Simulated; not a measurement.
**F on Cu(110): change of the work function**

How does F on the hollow site change the work function of Cu(110) as the layer fills?

Main program and level: unnamed code; plane-wave DFT, PBE, built-in PAW.

### Step 1. The starting structure

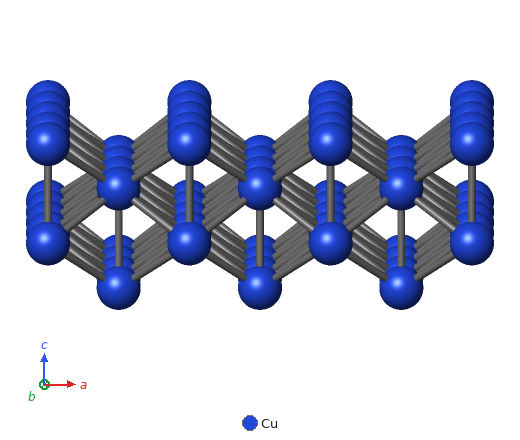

The starting structure, seen nearly edge on (copper blue). 3×4×1 cells are drawn. Some periodic images of atoms are drawn too.

The cell holds 4 atoms: 4 Cu. Cell: a = 3.610 Å, b = 2.553 Å, c = 21.829 Å, α = 90.0°, β = 90.0°, γ = 90.0°. Vacuum lies along c.

### Step 2. The clean slab

The bare slab comes first, as the zero from which every change is counted. The two lowest layers are held at bulk places and the upper ones relax. The dipole correction removes the false field that a one-sided slab makes across the periodic vacuum, so each face gets a flat vacuum level of its own.

File input.yaml:

```yaml
crystal:
  lattice:
    - [3.61, 0.0, 0.0]
    - [0.0, 2.5526554801, 0.0]
    - [0.0, 0.0, 21.8289832201]
  atoms:
    - { symbol: Cu, position: [0.5, 0.5, 0.412295887] }
    - { symbol: Cu, position: [0.0, 0.0, 0.4707652957] }
    - { symbol: Cu, position: [0.5, 0.5, 0.5292347043] }
    - { symbol: Cu, position: [0.0, 0.0, 0.587704113] }
kpoints:
  mp_grid: { grid: [12, 12, 1] }
hamiltonian:
  xc: pbe
scf:
  occupations: { method: fermi_dirac, width: 0.1 }
  convergence: { dr2_threshold: 1.0e-08 }
efield:
  axis: 3
  dipole_correction: true
  ramp_position: 0.97
  ramp_width: 0.06
relax:
  f_tol: 0.02
  max_steps: 60
  constraints: [{ sites: [0, 1] }]
output:
  write_potential: true
  write_density: true
  volumetric_format: npy
```

Started as:

```console
> dft run input.yaml --threads 4 --pin off --max-ram 16384MiB --backend cpu --events-out ev --progress --plain --runs-dir out
```

Numbers of over 12 decimals in the logs are rounded to 6 here.

Output:

```text
Engine: dft, aarch64-unknown-linux-gnu
Pseudopotentials: kind: paw
Pseudopotential: Cu, paw, valence charge 19, recommended cutoff 420 eV (normal), Cu.paw
Functional definition: PBE
  parameter kappa = 0.804
  parameter beta = 0.066725
  exchange = pbe_x(kappa = kappa, mu = beta*pi^2/3)
  correlation = pbe_c(beta = beta)
Crystal: 4 atoms, lattice volume = 201.156 Å³
Basis set: ecut = 420 eV, 3941 PW (Γ), exchange–correlation on 50×36×300 points (8 copies of the dense FFT grid, shifted against one another)
Bands: 46, of which v1, the nominal top of the filled ones, is band 38 counted from 1 (37 counted from 0)
Symmetry: 4 space group operations
k-points: 49 of 144
Non-local potential: Cu, projectors of the file, l = 0: 3, l = 1: 2, l = 2: 3, l = 3: 1
PAW form: soft (Blöchl's): semilocal exchange-correlation on the pseudo side does not see the compensation charge
PAW one-centre angular grid: Cu, 590 points (default); XC on 64 Gauss nodes
Initial density: superposition of atomic densities (neutral atoms: chi_scale 0, normalization atom), corrected by the library's trained network
Initial wavefunctions: pseudopotential atomic-orbital guess
Functional: x = pbe(κ = 0.804, μ = 0.219515), c = pbe(β = 0.066725)
SCF iter   1: F=—  HF=-26498.839620 eV  |F-HF|=—  |Δ(HF+E_count)|=         —  Δρ=1.83e-3  dr2=3.89e-2  ethr=1.77e-3  p=0.000 e·Å  D=1.06e-13 V/Å  ΔV_dip=-0.00 eV  dr2_dipole=1.81e-9  V_vac-E_F(+/−)=4.30/4.30 eV  ⟨swp⟩=8.6  Hψ=10023  notcnv=0  defer=21
efield: sawtooth ramp at fractional position 0.9700 (set: `efield.ramp_position`, or a place that a band, a saddle search or an elastic batch's reference lends), width 0.0600; the density the first Hamiltonian is built on has a dipole p = 0.000 e·Å; the dipole correction subtracts the counter field D = 1.06e-13 V/Å, which shifts the + side's vacuum level by -0.00 eV against the − side's; the planar-averaged density in the ramp window peaks in size at 2.8e-6 e/Å³
preconditioner: auto → LDOS  [metal: Δε(μ)=0.026 eV  Ē_g=7.341 eV  σ=0.100 eV  W_gap=0.07  n_scr=38 (ndim 8)  ℏωp=17.4 eV  f_vac=0.693  D(μ)=1.55/eV (n_scr^D=8)  β→1.0]
SCF iter   2: F=—  HF=-26498.849870 eV  |F-HF|=—  |Δ(HF+E_count)|=   1.03e-2  Δρ=4.30e-3  dr2=2.76e-2  ethr=5.11e-5  p=0.000 e·Å  D=3.40e-5 V/Å  ΔV_dip=-0.00 eV  dr2_dipole=5.64e-8  V_vac-E_F(+/−)=4.39/4.39 eV  ⟨swp⟩=2.1  Hψ=4075  notcnv=0  defer=70
SCF iter   3: F=—  HF=-26498.844260 eV  |F-HF|=—  |Δ(HF+E_count)|=   5.61e-3  Δρ=8.28e-4  dr2=2.23e-3  ethr=3.63e-5  p=0.000 e·Å  D=1.32e-5 V/Å  ΔV_dip=-0.00 eV  dr2_dipole=4.16e-9  V_vac-E_F(+/−)=4.39/4.39 eV  ⟨swp⟩=2.1  Hψ=2910  notcnv=0  defer=70
SCF iter   4: F=—  HF=-26498.844465 eV  |F-HF|=—  |Δ(HF+E_count)|=   2.05e-4  Δρ=7.03e-4  dr2=8.80e-4  ethr=2.94e-6  p=0.000 e·Å  D=1.59e-5 V/Å  ΔV_dip=-0.00 eV  dr2_dipole=8.09e-10  V_vac-E_F(+/−)=4.38/4.38 eV  ⟨swp⟩=2.0  Hψ=3327  notcnv=0  defer=70
SCF iter   5: F=—  HF=-26498.844446 eV  |F-HF|=—  |Δ(HF+E_count)|=   1.91e-5  Δρ=3.29e-4  dr2=1.36e-4  ethr=1.16e-6  p=0.000 e·Å  D=8.78e-6 V/Å  ΔV_dip=-0.00 eV  dr2_dipole=4.02e-9  V_vac-E_F(+/−)=4.40/4.40 eV  ⟨swp⟩=2.0  Hψ=3374  notcnv=0  defer=70
SCF iter   6: F=—  HF=-26498.844437 eV  |F-HF|=—  |Δ(HF+E_count)|=   9.29e-6  Δρ=1.60e-4  dr2=3.83e-5  ethr=1.79e-7  p=0.000 e·Å  D=8.06e-6 V/Å  ΔV_dip=-0.00 eV  dr2_dipole=3.90e-10  V_vac-E_F(+/−)=4.40/4.40 eV  ⟨swp⟩=2.0  Hψ=3190  notcnv=0  defer=70
SCF iter   7: F=—  HF=-26498.844451 eV  |F-HF|=—  |Δ(HF+E_count)|=   1.37e-5  Δρ=3.90e-5  dr2=3.52e-6  ethr=5.04e-8  p=0.000 e·Å  D=5.05e-6 V/Å  ΔV_dip=-0.00 eV  dr2_dipole=8.10e-10  V_vac-E_F(+/−)=4.40/4.40 eV  ⟨swp⟩=2.0  Hψ=3148  notcnv=0  defer=70
SCF iter   8: F=—  HF=-26498.844410 eV  |F-HF|=—  |Δ(HF+E_count)|=   4.11e-5  Δρ=2.98e-5  dr2=1.11e-6  ethr=4.63e-9  p=0.000 e·Å  D=4.46e-6 V/Å  ΔV_dip=-0.00 eV  dr2_dipole=1.52e-9  V_vac-E_F(+/−)=4.41/4.41 eV  ⟨swp⟩=2.1  Hψ=3322  notcnv=0  defer=70
SCF iter   9: F=—  HF=-26498.844409 eV  |F-HF|=—  |Δ(HF+E_count)|=   5.06e-7  Δρ=6.35e-6  dr2=4.66e-8  ethr=1.46e-9  p=0.000 e·Å  D=3.61e-8 V/Å  ΔV_dip=-0.00 eV  dr2_dipole=3.83e-10  V_vac-E_F(+/−)=4.41/4.41 eV  ⟨swp⟩=2.0  Hψ=3183  notcnv=0  defer=70
SCF iter  10: F=—  HF=-26498.844410 eV  |F-HF|=—  |Δ(HF+E_count)|=   6.09e-7  Δρ=7.32e-6  dr2=7.28e-8  ethr=1.32e-11  p=0.000 e·Å  D=1.52e-6 V/Å  ΔV_dip=-0.00 eV  dr2_dipole=1.45e-10  V_vac-E_F(+/−)=4.41/4.41 eV  ⟨swp⟩=9.8  Hψ=15612  notcnv=0
SCF iter  11: F=—  HF=-26498.844410 eV  |F-HF|=—  |Δ(HF+E_count)|=   3.21e-8  Δρ=4.38e-6  dr2=2.56e-8  ethr=6.13e-11  p=-0.000 e·Å  D=-3.92e-7 V/Å  ΔV_dip=0.00 eV  dr2_dipole=9.38e-11  V_vac-E_F(+/−)=4.41/4.41 eV  ⟨swp⟩=2.0  Hψ=3419  notcnv=0  defer=61
SCF iter  12: F=-26498.844410 eV  HF=-26498.844410 eV  |F-HF|=4.57e-9  |Δ(HF+E_count)|=   3.61e-8  Δρ=7.69e-7  dr2=8.91e-10  ethr=1.32e-11  p=0.000 e·Å  D=9.59e-8 V/Å  ΔV_dip=-0.00 eV  dr2_dipole=1.50e-12  V_vac-E_F(+/−)=4.41/4.41 eV  ⟨swp⟩=8.8  Hψ=13776  notcnv=0
SCF 1 converged in 12 iterations: F = -26498.844410 eV  dr2 = 8.91e-10
  greatest PAW one-centre occupation: 1.000 electrons in one spin orbital (limit 2), on the Cu atom at site 0 (counted from 0), in its partial waves of l = 0
relax step   1: F+E_penalty+E_count = -26498.84440968 eV  Δ(F+E_penalty+E_count) = +0.000e0 eV  max|allowed force component| = 4.337e-1 eV/Å  Δτ_max = 0.0000 Å  (12 SCF iters, accepted)
Initial density: handed on by an earlier stage of this run
Initial wavefunctions: those handed on with the density
iter 1 solved again at ethr=2.74e-6 eV; its pass at ethr=3.10e-3 eV (dr2=2.08e-3 eV) is discarded
SCF iter   1: F=—  HF=-26498.856507 eV  |F-HF|=—  |Δ(HF+E_count)|=         —  Δρ=1.47e-3  dr2=2.03e-3  ethr=2.74e-6  p=0.000 e·Å  D=2.87e-7 V/Å  ΔV_dip=-0.00 eV  dr2_dipole=7.89e-6  V_vac-E_F(+/−)=4.41/4.41 eV  ⟨swp⟩=2.4  Hψ=7328  notcnv=0  defer=69
efield: sawtooth ramp at fractional position 0.9700 (set: `efield.ramp_position`, or a place that a band, a saddle search or an elastic batch's reference lends), width 0.0600; the density the first Hamiltonian is built on has a dipole p = 0.000 e·Å; the dipole correction subtracts the counter field D = 2.87e-7 V/Å, which shifts the + side's vacuum level by -0.00 eV against the − side's; the planar-averaged density in the ramp window peaks in size at 3.4e-6 e/Å³
preconditioner: auto → LDOS  [metal: Δε(μ)=0.060 eV  Ē_g=7.457 eV  σ=0.100 eV  W_gap=0.15  n_scr=38 (ndim 8)  ℏωp=17.4 eV  f_vac=0.692  D(μ)=1.63/eV (n_scr^D=8)  β→1.0]
[...]
SCF iter   6: F=—  HF=-26498.855709 eV  |F-HF|=—  |Δ(HF+E_count)|=   6.74e-7  Δρ=1.18e-5  dr2=4.45e-7  ethr=1.14e-8  p=-0.000 e·Å  D=-4.32e-5 V/Å  ΔV_dip=0.00 eV  dr2_dipole=9.52e-8  V_vac-E_F(+/−)=4.42/4.41 eV  ⟨swp⟩=2.0  Hψ=3175  notcnv=0  defer=69
SCF iter   7: F=—  HF=-26498.855710 eV  |F-HF|=—  |Δ(HF+E_count)|=   8.10e-7  Δρ=1.42e-5  dr2=2.37e-7  ethr=5.86e-10  p=-0.000 e·Å  D=-2.57e-5 V/Å  ΔV_dip=0.00 eV  dr2_dipole=4.48e-10  V_vac-E_F(+/−)=4.41/4.41 eV  ⟨swp⟩=3.6  Hψ=4531  notcnv=0  defer=69
SCF iter   8: F=—  HF=-26498.855710 eV  |F-HF|=—  |Δ(HF+E_count)|=   6.54e-8  Δρ=3.90e-6  dr2=2.56e-8  ethr=3.11e-10  p=-0.000 e·Å  D=-1.95e-5 V/Å  ΔV_dip=0.00 eV  dr2_dipole=2.48e-11  V_vac-E_F(+/−)=4.41/4.41 eV  ⟨swp⟩=2.0  Hψ=3159  notcnv=0  defer=69
SCF iter   9: F=-26498.855710 eV  HF=-26498.855710 eV  |F-HF|=7.00e-9  |Δ(HF+E_count)|=   5.23e-8  Δρ=1.91e-6  dr2=7.75e-9  ethr=1.32e-11  p=-0.000 e·Å  D=-1.52e-5 V/Å  ΔV_dip=0.00 eV  dr2_dipole=1.50e-10  V_vac-E_F(+/−)=4.41/4.41 eV  ⟨swp⟩=9.0  Hψ=14755  notcnv=0
SCF 2 converged in 9 iterations: F = -26498.855710 eV  dr2 = 7.75e-9
relax step   2: F+E_penalty+E_count = -26498.85571010 eV  Δ(F+E_penalty+E_count) = -1.130e-2 eV  max|allowed force component| = 3.031e-1 eV/Å  Δτ_max = 0.0205 Å  (9 SCF iters, accepted)
SCF iter   1: F=—  HF=-26498.870325 eV  |F-HF|=—  |Δ(HF+E_count)|=         —  Δρ=3.28e-3  dr2=1.04e-2  ethr=1.38e-4  p=-0.000 e·Å  D=-1.53e-5 V/Å  ΔV_dip=0.00 eV  dr2_dipole=6.45e-5  V_vac-E_F(+/−)=4.42/4.42 eV  ⟨swp⟩=4.6  Hψ=5913  notcnv=0  defer=69
efield: sawtooth ramp at fractional position 0.9700 (set: `efield.ramp_position`, or a place that a band, a saddle search or an elastic batch's reference lends), width 0.0600; the density the first Hamiltonian is built on has a dipole p = -0.000 e·Å; the dipole correction subtracts the counter field D = -1.53e-5 V/Å, which shifts the + side's vacuum level by +0.00 eV against the − side's; the planar-averaged density in the ramp window peaks in size at 5.0e-6 e/Å³
preconditioner: auto → LDOS  [metal: Δε(μ)=0.062 eV  Ē_g=7.466 eV  σ=0.100 eV  W_gap=0.15  n_scr=38 (ndim 8)  ℏωp=17.4 eV  f_vac=0.693  D(μ)=1.60/eV (n_scr^D=8)  β→1.0]
SCF iter   2: F=—  HF=-26498.867857 eV  |F-HF|=—  |Δ(HF+E_count)|=   2.47e-3  Δρ=2.53e-3  dr2=9.92e-3  ethr=1.36e-5  p=-0.001 e·Å  D=-6.25e-4 V/Å  ΔV_dip=0.01 eV  dr2_dipole=2.97e-4  V_vac-E_F(+/−)=4.46/4.44 eV  ⟨swp⟩=2.0  Hψ=4766  notcnv=0  defer=67
SCF iter   3: F=—  HF=-26498.868105 eV  |F-HF|=—  |Δ(HF+E_count)|=   2.49e-4  Δρ=2.95e-3  dr2=1.06e-2  ethr=1.31e-5  p=0.001 e·Å  D=4.83e-4 V/Å  ΔV_dip=-0.01 eV  dr2_dipole=3.94e-5  V_vac-E_F(+/−)=4.42/4.43 eV  ⟨swp⟩=2.0  Hψ=4201  notcnv=0  defer=67
SCF iter   4: F=—  HF=-26498.866901 eV  |F-HF|=—  |Δ(HF+E_count)|=   1.20e-3  Δρ=1.88e-3  dr2=4.37e-3  ethr=1.31e-5  p=0.000 e·Å  D=2.41e-4 V/Å  ΔV_dip=-0.01 eV  dr2_dipole=1.68e-5  V_vac-E_F(+/−)=4.42/4.43 eV  ⟨swp⟩=1.0  Hψ=2189  notcnv=0  defer=67
SCF iter   5: F=—  HF=-26498.866139 eV  |F-HF|=—  |Δ(HF+E_count)|=   7.61e-4  Δρ=4.79e-4  dr2=2.67e-4  ethr=5.75e-6  p=-0.000 e·Å  D=-1.94e-4 V/Å  ΔV_dip=0.00 eV  dr2_dipole=4.24e-7  V_vac-E_F(+/−)=4.43/4.43 eV  ⟨swp⟩=2.0  Hψ=3232  notcnv=0  defer=67
SCF iter   6: F=—  HF=-26498.866075 eV  |F-HF|=—  |Δ(HF+E_count)|=   6.42e-5  Δρ=6.53e-5  dr2=7.23e-6  ethr=3.51e-7  p=-0.000 e·Å  D=-2.68e-4 V/Å  ΔV_dip=0.01 eV  dr2_dipole=2.93e-7  V_vac-E_F(+/−)=4.43/4.43 eV  ⟨swp⟩=2.0  Hψ=3246  notcnv=0  defer=67
SCF iter   7: F=—  HF=-26498.866019 eV  |F-HF|=—  |Δ(HF+E_count)|=   5.56e-5  Δρ=3.49e-5  dr2=2.80e-6  ethr=9.52e-9  p=-0.000 e·Å  D=-3.00e-4 V/Å  ΔV_dip=0.01 eV  dr2_dipole=3.05e-7  V_vac-E_F(+/−)=4.43/4.43 eV  ⟨swp⟩=2.0  Hψ=3994  notcnv=0  defer=67
SCF iter   8: F=—  HF=-26498.866020 eV  |F-HF|=—  |Δ(HF+E_count)|=   3.36e-7  Δρ=3.28e-5  dr2=1.56e-6  ethr=3.69e-9  p=-0.000 e·Å  D=-3.00e-4 V/Å  ΔV_dip=0.01 eV  dr2_dipole=7.27e-8  V_vac-E_F(+/−)=4.43/4.43 eV  ⟨swp⟩=2.0  Hψ=3106  notcnv=0  defer=67
SCF iter   9: F=—  HF=-26498.866020 eV  |F-HF|=—  |Δ(HF+E_count)|=   3.69e-8  Δρ=5.54e-6  dr2=1.37e-7  ethr=2.06e-9  p=-0.000 e·Å  D=-3.03e-4 V/Å  ΔV_dip=0.01 eV  dr2_dipole=2.28e-8  V_vac-E_F(+/−)=4.43/4.43 eV  ⟨swp⟩=2.0  Hψ=3035  notcnv=0  defer=67
SCF iter  10: F=-26498.866020 eV  HF=-26498.866020 eV  |F-HF|=6.27e-8  |Δ(HF+E_count)|=   1.36e-7  Δρ=1.68e-6  dr2=5.92e-9  ethr=1.32e-11  p=-0.000 e·Å  D=-3.04e-4 V/Å  ΔV_dip=0.01 eV  dr2_dipole=2.60e-10  V_vac-E_F(+/−)=4.43/4.43 eV  ⟨swp⟩=7.9  Hψ=15803  notcnv=0
SCF 3 converged in 10 iterations: F = -26498.866020 eV  dr2 = 5.92e-9
relax step   3: F+E_penalty+E_count = -26498.86601991 eV  Δ(F+E_penalty+E_count) = -1.031e-2 eV  max|allowed force component| = 6.178e-3 eV/Å  Δτ_max = 0.0556 Å  (10 SCF iters, accepted)
NSCF: frozen V_eff on 49 k-points
the search or the solves at the SCF's close seem to have found levels that the self-consistency loop had missed (the run counts 1). By its estimate they hold under 1e-12 electrons; where the run keeps them, the occupations were computed again with them
WARN: The input density's exchange-correlation potential varies sharply where the density is thin. Do not read a vacuum level from v_tot or v_xc, or from such a field of the output density. On a cell that repeats whose density bears no net charge and no dipole along the vacuum's axis use v_es (v_loc + v_h of the components); under efield.dipole_correction with no amplitude use v_es + v_field, which holds any external [...]
SCF converged after 10 iterations
Free energy (F): -26498.866020 eV
Harris-Foulkes:  -26498.866020 eV  (|F-HF|=6.27e-8)
Internal energy: -26498.813342 eV  (E = F + TS)
E sigma→0 (E₀):  -26498.839681 eV
Entropy (-TS):   -0.052678 eV (-13.170 meV/atom)
Fermi energy:    0.599702 eV
Dipole field:    D = -0.000325 V/Å  (p = -0.000362 e·Å, saw-weighted, corrected)
Work function:   Φ+ = 4.4340 eV   Φ− = 4.4269 eV
Levels:          The Fermi level and band energies are counted from a zero that moves with the ramp; work functions are not
--- Per-component energies (eV) ---
  E_band       = -2645.086871
  E_kinetic    = 1197.356169
  E_local      = -139158.538289  (includes V_loc(G=0)·N_el)
  E_nonlocal   = 1570.109886
  E_hartree    = 68014.072616
  E_xc         = -353.452587
  E_vxc        = -455.672866  (∫ρ·V_xc dr)
  E_paw        = -6661.783575  (= ΣΔE_a)
  E_vpaw       = -1826.478682  (= ΣTr[D̂ρ^β])
  E_aug_tail   = 0.001113  (compensation charges beyond the density's cutoff)
  E_efield     = 0.000000  (sawtooth field / dipole correction)
  E_vefield    = 0.000260  (∫n·V_field dr)
  E_ewald      = 48893.421326
  E_smearing   = -0.052678  (= −TS)
  E_closure    = 0.000000  (closes the sum)
  Σ components = -26498.866020   (vs F -26498.866020, Δ=0.00e0)
--- Forces (eV/Å), atoms counted from 1 ---
  atom   1  Cu     0.00000000     0.00000000     0.39489467
  atom   2  Cu     0.00000000     0.00000000    -0.39547061
  atom   3  Cu     0.00000000     0.00000000     0.00617840
  atom   4  Cu     0.00000000     0.00000000    -0.00556464
  max |Σ_I F_I| component: 3.78e-5 eV/Å
--- Band table (eV; the first three rows and the last of 49) ---
  k-point 0: bands = [... 34 lower, -1.1118, -0.9747, -0.9585, -0.7847, -0.0266, 2.7061, 3.7012, 4.5938, ... 4 higher]
  k-point 1: bands = [... 34 lower, -1.0342, -1.0075, -0.8924, -0.8681, 0.1231, 2.8767, 4.0118, 4.7516, ... 4 higher]
  k-point 2: bands = [... 34 lower, -1.0976, -1.0026, -0.9500, -0.8175, 0.5503, 3.3665, 4.8493, 5.2218, ... 4 higher]
  k-point 48: bands = [... 34 lower, -0.8274, -0.7855, 1.2466, 1.2826, 4.3491, 4.4451, 4.8089, 4.8495, ... 4 higher]
--- Relaxed structure (3 steps of the walk, 3 accepted, 0 SCFs on fresh bases) ---
  F+E_penalty+E_count = -26498.86601991 eV   max|allowed force component| = 6.178e-3 eV/Å
  atoms:
    - { symbol: Cu, position: [0.5, 0.5, 0.412296] }
    - { symbol: Cu, position: [0.0, 0.0, 0.4707652957] }
    - { symbol: Cu, position: [0.5, 0.5, 0.532718] }
    - { symbol: Cu, position: [0.0, 0.0, 0.586149] }
```

The job ended after 38 s (4 threads of Arm Neoverse V1, shared host; peak memory 0.68 GiB).

The steps of the relaxation:

```tsv
step	energy less that of the first step (eV)	largest force component (eV/Å)
1	0.0000	0.4337
2	-0.0113	0.3031
3	-0.0216	0.0062
```

Forces are held to the 4 operations that the run works with; a distortion that breaks them can't arise in this run.

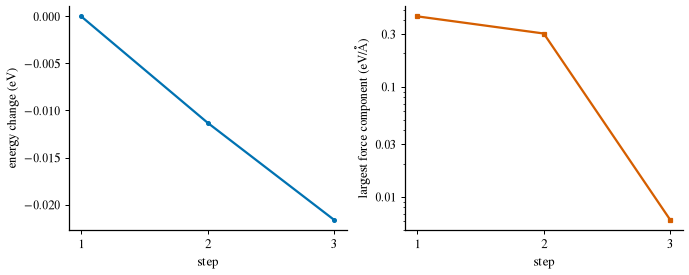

Energy and largest force along the relaxation.

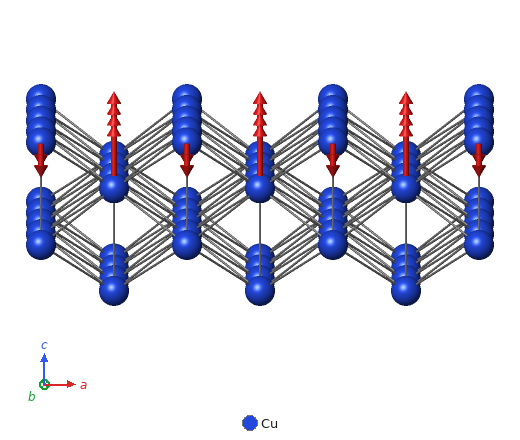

Displacements in the relaxation, exaggerated; the longest in the cell stands for 0.08 Å. 3×4×1 cells are drawn. Some periodic images of atoms are drawn too.

The atoms that moved most (Å):

```tsv
atom	dx	dy	dz	length
Cu3	0.000	0.000	0.076	0.076
Cu4	0.000	0.000	-0.034	0.034
```

The relaxed structure:

```xyz
4
Lattice="3.6100 0.0000 0.0000 0.0000 2.5527 0.0000 0.0000 0.0000 21.8290" Properties=species:S:1:pos:R:3
Cu    1.8050    1.2763    9.0000
Cu    0.0000    0.0000   10.2763
Cu    1.8050    1.2763   11.6287
Cu    0.0000    0.0000   12.7950
```

Numbers from this step:

```
energy at zero smearing   : -26498.8397 eV
work function, upper face : 4.434 eV
dipole along the normal   : -3.62e-4 e·Å
```

Running mean over 1.276 Å of the planar mean; the ramp of the sawtooth is left out. Electron's electrostatic potential energy less the Fermi level against z:

```tsv
z (Å)	electron's electrostatic potential energy less the Fermi level (eV)
3	4.43
4	4.43
5	4.43
6	4.40
7	4.17
8	0.975
9	-7.52
10	-8.65
11	-8.19
12	-9.65
13	-6.67
14	2.39
15	4.28
16	4.42
17	4.43
18	4.43
```

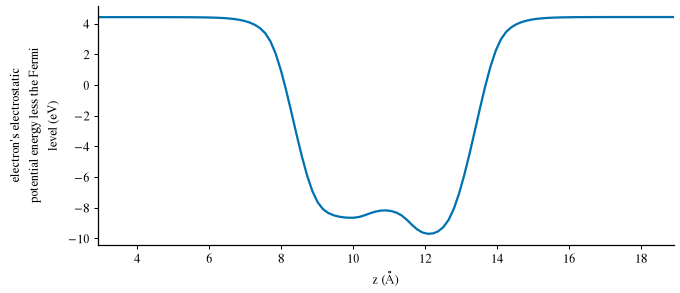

Electron's electrostatic potential energy less the Fermi level against z.

The relaxation took 3 steps and lowered the energy by 0.022 eV; the largest force on the free atoms ends at 0.0062 eV/Å.

The work function of the upper face is 4.43 eV.

(Part 1 of 4 ends here.)

[Logs are printed without paths, hosts, clocks, repeated set-up lines and the standing remarks that a program may print on its own settings, such as how far it seeks lower states.]

[Hosts, paths, dates, database ids (printed as entryN), source tags and the programs' standing remarks are cut or masked in the printed files.]

[Maps of the electrostatic potential energy from the program leave out the sawtooth potential of an applied field or a dipole correction, so their vacuum need not be flat; planar profiles and work functions include it.]
